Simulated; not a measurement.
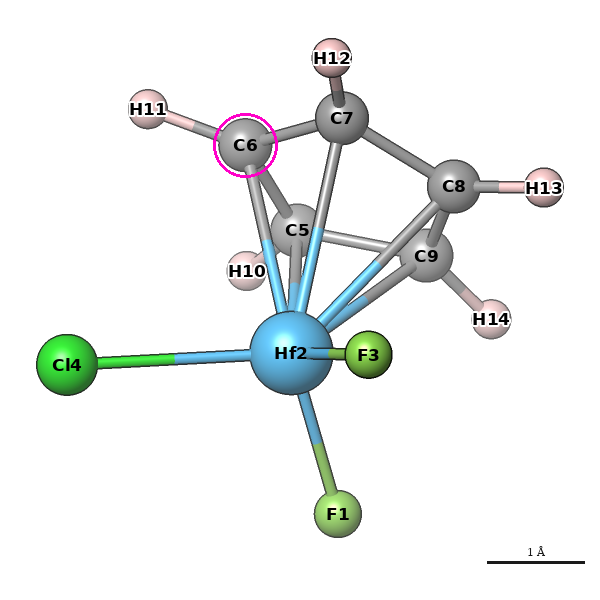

Figure made from data computed with an electronic-structure code.

Orthographic view. Atoms fade into the background with distance from the viewer. Charge +1, doublet. Geometry: the geometry of the neutral molecule. Other spin states may lie lower.

Which atoms are bonded to the circled atom?

The circled atom is C6; it is bonded to Hf2, C5, C7, H11.

Which atom is farthest from the viewer?

H10, 2.2 Å behind the mean position.

Which atom is nearest the viewer?

F3, 2.5 Å in front of the mean position.

Of Hf2 and C5, which is nearer the viewer?

Hf2; the bond to C5 points away from the viewer, so it looks shorter than its 2.51 Å.

Run time: the PBE-D4/def2-TZVPP run behind this (14 atoms in its input) took 18 s of wall time on one NVIDIA H100 GPU, with 2 threads of AMD EPYC 7R13. The host and GPU were shared, and the program was a development build.
